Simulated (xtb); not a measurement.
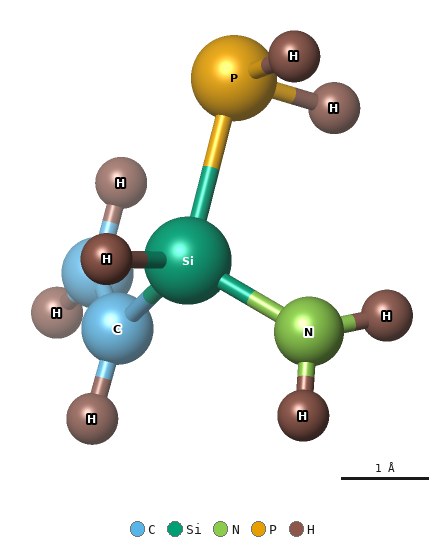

**Figure 1.** The input geometry (ball-and-stick view, seen at a tilt).

# C₂H₈NPSi: geometry relaxation (part 1 of 4)

System: C₂H₈NPSi.
Method: GFN2-xTB (xtb 6.7.1).

The geometry comes from this level: GFN2-xTB.

## Input file (geom.xyz)
```
13
start
C     -2.14137000     0.59011000     0.17992000
C     -1.39985000    -0.47532000    -0.07412000
Si     0.44635000    -0.60125000     0.32907000
N      1.46741000    -1.00028000    -1.00911000
P      1.05721000     1.38695000     1.18686000
H     -1.71189000     1.46603000     0.64710000
H     -3.19449000     0.64658000    -0.05131000
H     -1.86549000    -1.33618000    -0.54025000
H      0.68354000    -1.65990000     1.31813000
H      1.29497000    -1.84511000    -1.53000000
H      1.78636000    -0.27294000    -1.62971000
H      2.40314000     1.08165000     1.21271000
H      1.17409000     2.01966000    -0.03929000
```

Launch command:
```bash
xtb geom.xyz --gfn 2 -c 0 --opt vtight | tee out.txt
```

## Output
```
* xtb version 6.7.1
   ID    Z sym.   atoms
    1    6 C      1, 2
    2   14 Si     3
    3    7 N      4
    4   15 P      5
    5    1 H      6-13

           -------------------------------------------------
          |                Calculation Setup                |
           -------------------------------------------------

          program call               : xtb geom.xyz --gfn 2 -c 0 --opt vtight
          coordinate file            : geom.xyz
          omp threads                :                     1

           -------------------------------------------------
          |                 G F N 2 - x T B                 |
           -------------------------------------------------

      * Hamiltonian:
        H0-scaling (s, p, d)           1.850000    2.230000    2.230000
        zeta-weighting                 0.500000
      * Dispersion:
        s8                             2.700000
        a1                             0.520000
        a2                             5.000000
        s9                             5.000000
      * Repulsion:
        kExp                           1.500000    1.000000
        rExp                           1.000000
      * Coulomb:
        alpha                          2.000000
        third order                    shell-resolved
        anisotropic                    true
        a3                             3.000000
        a5                             4.000000
        cn-shift                       1.200000
        cn-exp                         4.000000
        max-rad                        5.000000

          ...................................................
          :                      SETUP                      :
          :.................................................:
          :  # basis functions                  40          :
          :  # atomic orbitals                  38          :
          :  # shells                           20          :
          :  # electrons                        30          :
          :  max. iterations                   250          :
          :  Hamiltonian                  GFN2-xTB          :
          :  restarted?                      false          :
          :  GBSA solvation                  false          :
          :  PC potential                    false          :
          :  electronic temp.          300.0000000     K    :
          :  accuracy                    1.0000000          :
          :  -> integral cutoff          0.2500000E+02      :
          :  -> integral neglect         0.1000000E-07      :
          :  -> SCF convergence          0.1000000E-05 Eh   :
          :  -> wf. convergence          0.1000000E-03 e    :
          :  Broyden damping             0.4000000          :
          :  net charge                          0          :
          :  unpaired electrons                  0          :
          ...................................................

 iter      E             dE          RMSdq      gap      omega  full diag
   1    -15.6275510 -0.156276E+02  0.607E+00    3.34       0.0  T
   2    -15.6917329 -0.641819E-01  0.292E+00    3.86       1.0  T
   3    -15.6916945  0.383914E-04  0.174E+00    3.60       1.0  T
   4    -15.6971509 -0.545640E-02  0.731E-01    3.66       1.0  T
   5    -15.6979366 -0.785724E-03  0.374E-01    3.69       1.0  T
   6    -15.6980901 -0.153538E-03  0.167E-01    3.68       1.0  T
   7    -15.6980879  0.223976E-05  0.746E-02    3.67       1.0  T
   8    -15.6980997 -0.117615E-04  0.450E-02    3.68       1.0  T
   9    -15.6981025 -0.282267E-05  0.239E-02    3.67       1.2  T
  10    -15.6981043 -0.184243E-05  0.677E-03    3.67       4.1  T
  11    -15.6981044 -0.535202E-07  0.345E-03    3.67       8.0  T
  12    -15.6981044 -0.107962E-07  0.150E-03    3.67      18.5  T
  13    -15.6981044 -0.211125E-08  0.380E-04    3.67      73.0  T
  14    -15.6981044 -0.886423E-09  0.635E-05    3.67     437.1  T

   *** convergence criteria satisfied after 14 iterations ***

         #    Occupation            Energy/Eh            Energy/eV
      -------------------------------------------------------------
         1        2.0000           -0.7383114             -20.0905
       ...           ...                  ...                  ...
         9        2.0000           -0.4573808             -12.4460
        10        2.0000           -0.4480202             -12.1913
        11        2.0000           -0.4261887             -11.5972
        12        2.0000           -0.4202437             -11.4354
        13        2.0000           -0.4122985             -11.2192
        14        2.0000           -0.3893966             -10.5960
        15        2.0000           -0.3680296             -10.0146 (HOMO)
        16                         -0.2330892              -6.3427 (LUMO)
        17                         -0.1915519              -5.2124
        18                         -0.1806904              -4.9168
        19                         -0.1525292              -4.1505
        20                         -0.1329909              -3.6189
       ...                                ...                  ...
        38                          1.1057172              30.0881
      -------------------------------------------------------------
                  HL-Gap            0.1349404 Eh            3.6719 eV
             Fermi-level           -0.3005594 Eh           -8.1786 eV

 SCC (total)                   0 d,  0 h,  0 min,  0.011 sec
 SCC setup                      ...        0 min,  0.000 sec (  0.849%)
 Dispersion                     ...        0 min,  0.000 sec (  0.519%)
 classical contributions        ...        0 min,  0.000 sec (  0.175%)
 integral evaluation            ...        0 min,  0.001 sec ( 12.804%)
 iterations                     ...        0 min,  0.005 sec ( 46.970%)
 molecular gradient             ...        0 min,  0.004 sec ( 36.650%)
 printout                       ...        0 min,  0.000 sec (  1.925%)

         :::::::::::::::::::::::::::::::::::::::::::::::::::::
         ::                     SUMMARY                     ::
         :::::::::::::::::::::::::::::::::::::::::::::::::::::
         :: total energy             -15.490776051660 Eh    ::
         :: gradient norm              0.000911415783 Eh/a0 ::
         :: HOMO-LUMO gap              3.671915329849 eV    ::
         ::.................................................::
         :: SCC energy               -15.698077187884 Eh    ::
         :: -> isotropic ES            0.027600059505 Eh    ::
         :: -> anisotropic ES          0.002518815030 Eh    ::
         :: -> anisotropic XC          0.008600557276 Eh    ::
         :: -> dispersion             -0.009069055283 Eh    ::
         :: repulsion energy           0.207301136224 Eh    ::
         :: add. restraining           0.000000000000 Eh    ::
         :: total charge               0.000000000000 e     ::
         :::::::::::::::::::::::::::::::::::::::::::::::::::::

      -----------------------------------------------------------
     |                   =====================                   |
     |                        A N C O P T                        |
     |                   =====================                   |
     |               Approximate Normal Coordinate               |
     |                Rational Function Optimizer                |
      -----------------------------------------------------------
      -----------------------------------------------------------
     |                   =====================                   |
     |                        A N C O P T                        |
     |                   =====================                   |
     |               Approximate Normal Coordinate               |
     |                Rational Function Optimizer                |
      -----------------------------------------------------------

          ...................................................
          :                      SETUP                      :
          :.................................................:
          :   optimization level         verytight          :
          :   max. optcycles                   260          :
          :   ANC micro-cycles                  20          :
          :   degrees of freedom                33          :
          :.................................................:
          :   RF solver                   davidson          :
          :   write xtbopt.log                true          :
          :   linear?                        false          :
          :   energy convergence         0.1000000E-06 Eh   :
          :   grad. convergence          0.2000000E-03 Eh/α :
          :   maxmium RF displ.          1.0000000          :
          :   Hlow (freq-cutoff)         0.1000000E-01      :
          :   Hmax (freq-cutoff)         5.0000000          :
          :   S6 in model hess.         20.0000000          :
          ...................................................

generating ANC from exact Hessian ...
Using Lindh-Hessian (1995)
 Shifting diagonal of input Hessian by    9.6719902003619546E-003
 Lowest  eigenvalues of input Hessian
    0.000000    0.000000    0.000000    0.000000    0.000000    0.000000
    0.010000    0.010857    0.011174    0.012149    0.012435    0.014143
    0.014909    0.018679    0.022537    0.023822    0.028771    0.040049
 Highest eigenvalues
    0.731917    1.012253    1.378260    1.384724    1.549777    1.860395

........................................................................
.............................. CYCLE    1 ..............................
........................................................................

 iter      E             dE          RMSdq      gap      omega  full diag
   1    -15.6981044 -0.156981E+02  0.282E-05    3.67       0.0  T
   2    -15.6981044 -0.481393E-12  0.165E-05    3.67    1680.2  T
   3    -15.6981044  0.959233E-13  0.149E-05    3.67    1865.1  T
     SCC iter.                  ...        0 min,  0.002 sec
     gradient                   ...        0 min,  0.003 sec
 * total energy  :   -15.4907761 Eh     change       -0.1515232E-11 Eh
   gradient norm :     0.0009114 Eh/α   predicted     0.0000000E+00 (-100.00%)
   displ. norm   :     0.0190000 α      lambda       -0.4979891E-05
   maximum displ.:     0.0093354 α      in ANC's #1, #8, #6, ...

........................................................................
.............................. CYCLE    2 ..............................
........................................................................

 iter      E             dE          RMSdq      gap      omega  full diag
   1    -15.6979460 -0.156979E+02  0.260E-02    3.67       0.0  T
   2    -15.6979463 -0.286384E-06  0.138E-02    3.67       2.0  T
   3    -15.6979463  0.478639E-07  0.629E-03    3.67       4.4  T
   4    -15.6979463 -0.710379E-07  0.362E-03    3.67       7.7  T
   5    -15.6979463 -0.158112E-07  0.186E-03    3.67      14.9  T
   6    -15.6979464 -0.729039E-08  0.115E-03    3.67      24.1  T
   7    -15.6979464 -0.368785E-08  0.449E-04    3.67      61.8  T
   8    -15.6979464 -0.337897E-09  0.148E-04    3.67     186.9  T
     SCC iter.                  ...        0 min,  0.003 sec
     gradient                   ...        0 min,  0.003 sec
 * total energy  :   -15.4907769 Eh     change       -0.8806046E-06 Eh
   gradient norm :     0.0010532 Eh/α   predicted    -0.2489616E-05 ( 182.72%)
   displ. norm   :     0.0176577 α      lambda       -0.4409758E-05
   maximum displ.:     0.0100681 α      in ANC's #8, #1, #4, ...

........................................................................
.............................. CYCLE    3 ..............................
........................................................................

 iter      E             dE          RMSdq      gap      omega  full diag
   1    -15.6980628 -0.156981E+02  0.211E-02    3.66       0.0  T
   2    -15.6980628 -0.620592E-07  0.138E-02    3.66       2.0  T
   3    -15.6980627  0.102601E-06  0.456E-03    3.66       6.1  T
   4    -15.6980628 -0.997948E-07  0.304E-03    3.66       9.1  T
   5    -15.6980628 -0.231553E-07  0.143E-03    3.66      19.3  T
   6    -15.6980628 -0.599875E-08  0.758E-04    3.66      36.6  T
   7    -15.6980628 -0.934051E-09  0.205E-04    3.66     135.4  T
     SCC iter.                  ...        0 min,  0.003 sec
     gradient                   ...        0 min,  0.003 sec
 * total energy  :   -15.4907811 Eh     change       -0.4145691E-05 Eh
   gradient norm :     0.0005260 Eh/α   predicted    -0.2204841E-05 ( -46.82%)
   displ. norm   :     0.0393106 α      lambda       -0.5160768E-05
   maximum displ.:     0.0209167 α      in ANC's #1, #6, #8, ...

........................................................................
.............................. CYCLE    4 ..............................
........................................................................

 iter      E             dE          RMSdq      gap      omega  full diag
   1    -15.6982004 -0.156982E+02  0.359E-02    3.67       0.0  T
   2    -15.6982007 -0.295458E-06  0.198E-02    3.67       1.4  T
   3    -15.6982008 -0.172983E-07  0.615E-03    3.67       4.5  T
   4    -15.6982007  0.245097E-07  0.294E-03    3.67       9.4  T
   5    -15.6982008 -0.377306E-07  0.138E-03    3.67      20.1  T
   6    -15.6982008  0.250981E-08  0.764E-04    3.67      36.3  T
   7    -15.6982008 -0.344886E-08  0.314E-04    3.67      88.5  T
     SCC iter.                  ...        0 min,  0.003 sec
     gradient                   ...        0 min,  0.003 sec
 * total energy  :   -15.4907834 Eh     change       -0.2296157E-05 Eh
   gradient norm :     0.0009327 Eh/α   predicted    -0.2581972E-05 (  12.45%)
   displ. norm   :     0.0346738 α      lambda       -0.4279095E-05
   maximum displ.:     0.0213081 α      in ANC's #8, #1, #9, ...

........................................................................
.............................. CYCLE    5 ..............................
........................................................................

 iter      E             dE          RMSdq      gap      omega  full diag
   1    -15.6981087 -0.156981E+02  0.326E-02    3.67       0.0  T
   2    -15.6981088 -0.150067E-06  0.217E-02    3.66       1.3  T
   3    -15.6981088 -0.286291E-07  0.756E-03    3.66       3.7  T
   4    -15.6981088  0.279814E-07  0.370E-03    3.66       7.5  T
   5    -15.6981089 -0.386573E-07  0.212E-03    3.66      13.1  T
   6    -15.6981089 -0.720277E-08  0.112E-03    3.66      24.9  T
   7    -15.6981089 -0.471717E-08  0.516E-04    3.66      53.8  T
   8    -15.6981089 -0.485924E-09  0.193E-04    3.66     143.6  T
     SCC iter.                  ...        0 min,  0.003 sec
     gradient                   ...        0 min,  0.003 sec
 * total energy  :   -15.4907876 Eh     change       -0.4207521E-05 Eh
   gradient norm :     0.0006335 Eh/α   predicted    -0.2142490E-05 ( -49.08%)
   displ. norm   :     0.0496493 α      lambda       -0.3863777E-05
   maximum displ.:     0.0293996 α      in ANC's #8, #1, #6, ...

........................................................................
.............................. CYCLE    6 ..............................
........................................................................
```

Cost: the xtb run behind this (13 atoms in its input) took 0.15 s of wall time on one thread of Intel Xeon at 2.7 GHz. The host was shared, so the time is rough.
